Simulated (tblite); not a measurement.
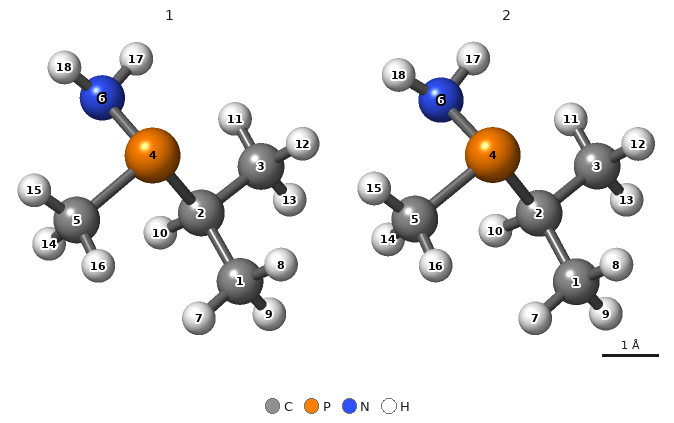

Two geometries of C4H12NP, drawn at one scale. One is the start of a relaxation, the other its converged end. A ball-and-stick model, seen at a tilt.

Level of theory: tblite 0.8.0, GFN2-xTB geometry optimisation, gas phase. 

Which one is relaxed?

Structure 2 is the relaxed one. After 43 geometry steps the energy has fallen by 8.16 kJ/mol. The atom that moves furthest after the best rigid fit is H18 (0.15 Å). By element the largest moves are H 0.15 Å, P 0.07 Å, N 0.06 Å, C 0.03 Å. Near-neighbour distances that change, for instance: P4–N6 1.698 → 1.730 Å, C1–C2 1.545 → 1.524 Å, C2–H10 1.082 → 1.097 Å, N6–H17 1.029 → 1.016 Å. Among the angles between lasting bonds that change: C2–P4–N6 99.6° → 96.2°, C5–P4–N6 98.3° → 95.3°.

The GFN2-xTB geometry optimisation behind this (18 atoms in its input) took 0.23 s of wall time on one thread of Intel Xeon Platinum 8488C, with a peak memory of 0.18 GiB. The host was shared, so the time is rough.
